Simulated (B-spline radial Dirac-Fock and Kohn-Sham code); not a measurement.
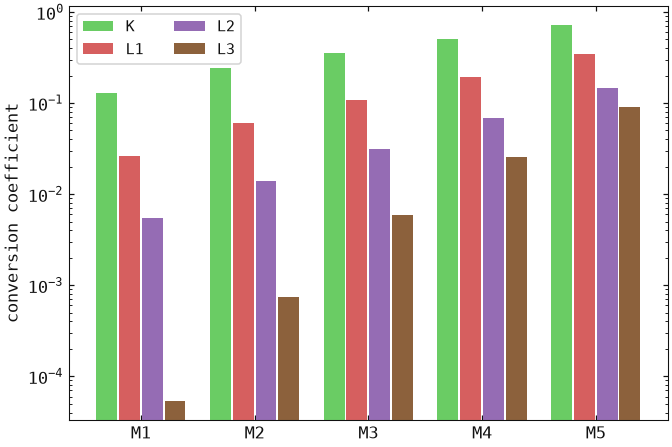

Figure. Internal conversion coefficients by shell for magnetic multipoles at a transition energy of 1000 keV (K and L shells). The figure is for meitnerium (Z = 109). Computed with a radial B-spline solver: a Dirac–Hartree–Slater potential of the neutral atom, no hole, surface-current nucleus.

Summarise the result.

The shells shown sum to 0.162 (M1), 0.318 (M2), 0.497 (M3), 0.791 (M4), 1.30 (M5). The largest bar is K for M1, K for M2, K for M3, K for M4, K for M5.
